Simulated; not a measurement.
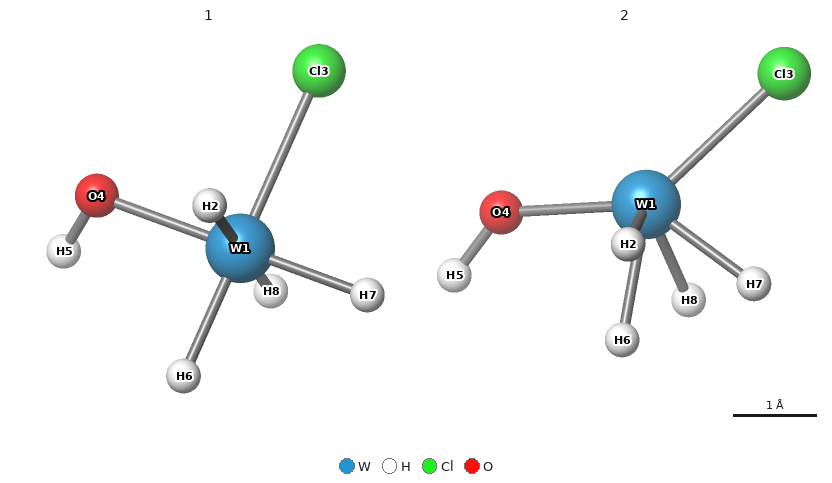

Two geometries of WH₅OCl, drawn at one scale. One is the start of a relaxation, the other its converged end. A ball-and-stick model, seen at a tilt.

Level of theory: RKS PBE/def2-SVP. Set-up: no spin polarisation; force threshold 0.02 eV/Å; at most 40 steps.

Q: Which geometry has the lower energy?

A: Structure 2 is the relaxed one. The run prepares the start of a later molecular dynamics calculation, from a guessed geometry. The energy falls by 99.1 kcal/mol in 13 accepted moves (15 points after the start). The largest force component goes from 6.8 to 0.016 eV/Å. The line search rejected the trial steps at points 7, 10 of the run, counted from 0. The atom that moves furthest after the best rigid fit is Cl3 (0.60 Å). Largest moves by element: Cl 0.60 Å, W 0.55 Å, H 0.54 Å, O 0.32 Å. Some distances before and after: W1–Cl3 2.390 → 2.310 Å, W1–O4 1.940 → 1.888 Å, W1–H8 1.720 → 1.673 Å, O4–H5 1.010 → 0.976 Å. Bond angles that change, for instance: H2–W1–H8 180.0° → 118.0°, Cl3–W1–O4 90.0° → 131.2°, O4–W1–H7 180.0° → 142.5°.

The PBE/def2-SVP relaxation behind this (8 atoms in its input) took 47 s (wall time) on 2 threads of Intel Xeon Platinum 8259CL (Skylake/Cascade Lake), with a peak memory of 0.15 GiB. The host was shared, so the time is rough. The program was a development build.
